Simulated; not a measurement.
# Run report: C₂HF₃O, single-point calculation

The run: single-point calculation of C₂HF₃O, SMILES O=CF.F[C]F. Method and program: HSE06/def2-SVPD, RKS, dispersion D3(BJ)-ATM.

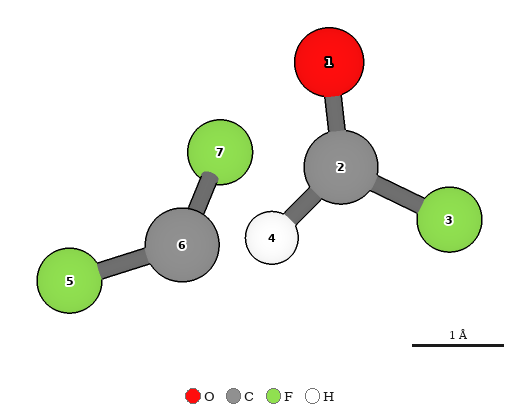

The structure as given in the input (ball-and-stick view, seen at a tilt; atoms are numbered from 1 in the order of the input). Bond lengths as drawn: C–F 1.32 to 1.34 Å, C–H 1.10 Å and C–O 1.17 Å.

**Input file**
```yaml
crystal:
  periodic: [false, false, false]
  atoms:
    - symbol: O
      position_ang: [-0.889680, 0.196020, 0.829980]
    - symbol: C
      position_ang: [-0.049740, 0.073340, 0.022930]
    - symbol: F
      position_ang: [0.584370, -1.090860, -0.181350]
    - symbol: H
      position_ang: [0.355050, 0.821510, -0.671560]
    - symbol: F
      position_ang: [1.761300, 3.360640, -0.009840]
    - symbol: C
      position_ang: [1.541760, 2.103850, 0.327320]
    - symbol: F
      position_ang: [1.407200, 1.812980, 1.607670]
basis:
  gaussian:
    orbitals: def2-SVPD
hamiltonian:
  xc: hse06
  dispersion: d3bjatm
```

Machine: 1 thread of Intel Xeon @ 2.50GHz (Skylake/Cascade Lake), 189 GiB of memory available, shared host.

Launched with:
```bash
dft run molecule.yaml --threads 1 --pin off --max-ram 2610MiB --events-out events.jsonl --progress --plain --runs-dir runs
```

**What the program printed**
```
Functional definition: HSE06
  name "HSE06"
  parameter a = 0.25
  parameter omega = 0.11/bohr
  exchange = pbe_x - a*pbe_x_sr(omega) + a*exact_x_sr(omega)
  correlation = pbe_c
1142 factors; their error is unknown
127 factors; integrals over basis functions are off by at most 4.7e-7 eV
mean field evaluation 1: about -12258.5927 eV, gradient 5.0e1 eV
mean field evaluation 2: about -12191.7338 eV, gradient 1.4e2 eV
mean field evaluation 4: about -12262.5552 eV, gradient 1.1e1 eV
mean field evaluation 8: about -12262.8220 eV, gradient 2.4e-1 eV
mean field evaluation 16: about -12262.8637 eV, gradient 1.4e-4 eV
mean field -12262.86367788 eV, -450.6519280946 hartree, gradient 5.3e-5 eV, S^2 0.000000; 0 other end points of the search recorded, 0 dependent functions left out
reference -12262.86372929 eV, -450.6519299838 hartree; 24, 24 occupied and 116, 116 virtual orbitals, 1142 factors
Total energy: -12262.92307116 eV, -450.6541107575 hartree
```

**Results in brief**

```csv
quantity,value
outcome,converged
total energy,−450.654111 hartree
SCF energy,−450.651930 hartree
dispersion energy,−0.002181 hartree
basis functions,140
SCF solution under orbital rotations,stable
wall time,6.9 s
peak memory,0.25 GiB
```
